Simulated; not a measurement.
C$_{2}$H$_{4}$Br$_{2}$: frequency calculation

The run: frequency calculation of C$_{2}$H$_{4}$Br$_{2}$ (1,1-dibromoethane), SMILES CC(Br)Br. Method and program: B3LYP/6-31G*, RKS.

The geometry was optimised with B3LYP/6-31G*. Figures and captions count atoms from 1; the log counts them from 0 in places.

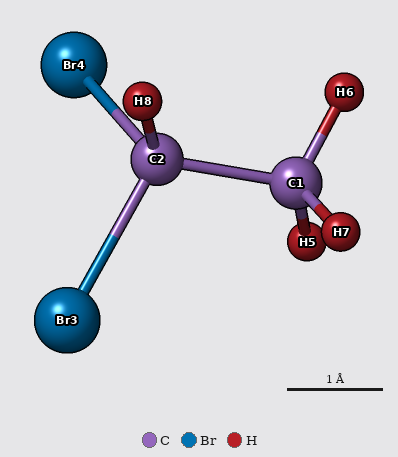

Figure 1. The input geometry (ball-and-stick view, seen at a tilt; atoms are numbered from 1 in the order of the input). Bond lengths as drawn: Br–C 1.98 Å, C–C 1.51 Å and C–H 1.09 to 1.10 Å.

Input file:
```yaml
crystal:
  periodic: [false, false, false]
  atoms:
    - {symbol: C, position_ang: [0.201630, 0.827471, 0.014200]}
    - {symbol: C, position_ang: [-0.176832, -0.632849, 0.144543]}
    - {symbol: Br, position_ang: [1.311125, -1.804654, -0.418384]}
    - {symbol: Br, position_ang: [-1.821541, -1.033491, -0.874499]}
    - {symbol: H, position_ang: [0.417168, 1.088681, -1.024515]}
    - {symbol: H, position_ang: [-0.622855, 1.453290, 0.371768]}
    - {symbol: H, position_ang: [1.089998, 1.031640, 0.621159]}
    - {symbol: H, position_ang: [-0.398682, -0.930068, 1.165729]}
basis:
  gaussian:
    orbitals: "6-31G*"
hamiltonian:
  xc: {name: B3LYP}
phonons:
  temperatures: {t_min: 298.15, t_max: 298.15, t_step: 1}
```

Run as:
```bash
dft run input.yaml --threads 1 --pin off --max-ram 3480MiB --events-out events.jsonl --progress --plain --runs-dir runs
```

What the program printed:
```
Functional definition: B3LYP
  name "B3LYP"
  parameter a0 = 0.2
  parameter ax = 0.72
  parameter ac = 0.81
  exchange = (1 - a0 - ax)*slater_x + ax*b88_x + a0*exact_x
  correlation = (1 - ac)*vwn_rpa_c + ac*lyp_c
1165 factors; integrals over basis functions are off by at most 4.0e-4 eV
mean field evaluation 1: about -142214.3327 eV, gradient 3.6e1 eV
mean field evaluation 2: about -142212.6684 eV, gradient 4.3e1 eV
mean field evaluation 4: about -142217.2176 eV, gradient 2.3e0 eV
mean field evaluation 8: about -142217.2380 eV, gradient 1.1e-1 eV
mean field evaluation 16: about -142217.2380 eV, gradient 3.3e-5 eV
mean field -142217.23803160 eV, -5226.3870993550 hartree, gradient 3.3e-5 eV, S^2 0.000000; 0 other end points of the search recorded, 0 dependent functions left out
the calculation of the forces begins
reference -142217.23824334 eV, -5226.3871071362 hartree; 43, 43 occupied and 65, 65 virtual orbitals, 1165 factors
these checks for a lower state are left out or cut short: stability, starts, cluster_reference, orbital_swaps, neighbouring_geometries, increment
1165 factors; integrals over basis functions are off by at most 4.0e-4 eV
mean field -142217.23788384 eV, -5226.3870939251 hartree, gradient 7.0e-7 eV, S^2 0.000000; 0 other end points of the search recorded, 0 dependent functions left out
[... from here on the field's lines of each further geometry are left out, up to the last ...]
the calculation of the forces begins
reference -142217.23818566 eV, -5226.3871050166 hartree; 43, 43 occupied and 65, 65 virtual orbitals, 1165 factors
these checks for a lower state are left out or cut short: stability, starts, cluster_reference, orbital_swaps, neighbouring_geometries, increment
1165 factors; integrals over basis functions are off by at most 4.0e-4 eV
mean field evaluation 192: about -142217.2380 eV, gradient 9.8e-7 eV
mean field -142217.23797500 eV, -5226.3870972749 hartree, gradient 9.8e-7 eV, S^2 0.000000; 0 other end points of the search recorded, 0 dependent functions left out
the calculation of the forces begins
reference -142217.23818674 eV, -5226.3871050563 hartree; 43, 43 occupied and 65, 65 virtual orbitals, 1165 factors
Total energy: -142217.23824334 eV, -5226.3871071362 hartree
Atom 0 at     0.201630     0.827471     0.014200 Å, force    -0.000572    -0.001659     0.001123 eV/Å
Atom 1 at    -0.176832    -0.632849     0.144543 Å, force     0.000148     0.000439    -0.000273 eV/Å
Atom 2 at     1.311125    -1.804654    -0.418384 Å, force     0.000100    -0.000043    -0.000121 eV/Å
Atom 3 at    -1.821541    -1.033491    -0.874499 Å, force    -0.000072    -0.000001    -0.000146 eV/Å
Atom 4 at     0.417168     1.088681    -1.024515 Å, force     0.000141     0.000294    -0.000467 eV/Å
Atom 5 at    -0.622855     1.453290     0.371768 Å, force    -0.000077     0.000501    -0.000211 eV/Å
Atom 6 at     1.089998     1.031640     0.621159 Å, force     0.000350     0.000396    -0.000149 eV/Å
Atom 7 at    -0.398682    -0.930068     1.165729 Å, force    -0.000018     0.000073     0.000244 eV/Å
Dipole moment:     0.046739     0.352264     0.274572 e Å
Vibrations: 164.75 256.97 288.27 336.25 538.36 582.87 980.80 1075.20 1095.35 1212.26 1300.48 1440.71 1507.78 1514.32 3063.79 3133.37 3155.77 3189.62 cm⁻¹, zero-point energy 1.539693 eV
```

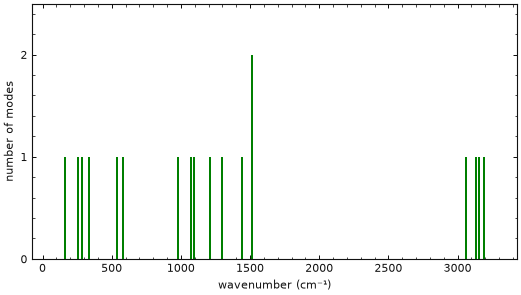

Figure 2. Harmonic vibrational wavenumbers from the force constants; neighbouring modes closer than 14 cm⁻¹ are counted in one stick. 18 modes from 165 to 3190 cm⁻¹, none imaginary.

Summary:

```csv
quantity,value
outcome,converged
total energy,−5226.387107 hartree
basis functions,108
largest force,0.002 eV/Å
zero-point energy,0.056583 hartree
dipole moment,2.16 D
"wavenumbers, lowest and highest",165 and 3190 cm⁻¹
hardware,"1 thread of Arm Neoverse V1, 24 GiB of memory available, shared host"
wall time,2.5 min
peak memory,0.28 GiB
```
